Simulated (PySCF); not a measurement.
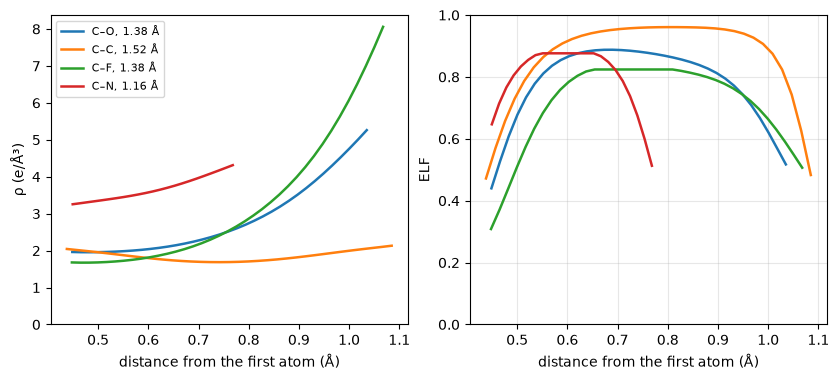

*C5H7F2NOSi. Total electron density and electron localisation function along straight lines between neighbouring atoms. The curves leave out the atomic cores.*

Geometry: PBE0-D3(BJ)/def2-SVP.

Theory: PBE0/pcSseg-1, SCF density, gas phase, non-relativistic (PySCF).

```xyz
17

N     3.9516    0.2124   -0.5686
C     2.8710    0.2478   -0.1493
Si    1.1253    0.2827    0.4815
C     0.3482   -1.4215    0.2937
C    -1.1699   -1.3048    0.3101
F    -1.5519   -0.9259    1.5784
O    -1.6806   -0.4196   -0.6176
C    -1.4350    0.9534   -0.3979
C     0.0249    1.3298   -0.6547
F     0.1760    2.6839   -0.4472
H     1.1562    0.8123    1.8679
H     0.6588   -1.8406   -0.6765
H     0.6774   -2.1204    1.0768
H    -1.6533   -2.2704    0.0921
H    -1.7240    1.2459    0.6257
H    -2.0844    1.5014   -1.0956
H     0.2693    1.1006   -1.7082
```

Question: Compare the contacts.

Answer: C–O (1.38 Å): ρ at the midpoint is about 2.2 e/Å³, with its minimum of 2 e/Å³ about 0.5 Å from C; the ELF peaks at about 0.90 between the atoms, as expected for a shared but strongly polarised pair.
C–C (1.52 Å): ρ at the midpoint is about 1.7 e/Å³; the ELF peaks at about 0.95 between the atoms (a shared electron pair).
C–F (1.38 Å): ρ is about 2.1 e/Å³ halfway, with its minimum of 1.7 e/Å³ about 0.5 Å from C; the ELF peaks at about 0.80 between the atoms (a polar covalent bond).
C–N (1.16 Å): ρ at the midpoint is about 3.5 e/Å³; the ELF peaks at about 0.90 between the atoms; a multiple bond.

Run time: the PBE0/pcSseg-1 NMR shielding run behind this (17 atoms in its input) took 34 s of wall time on one thread of Intel Xeon 6975P-C, with a peak memory of 0.95 GiB. The host was shared with other jobs, which can slow a run.
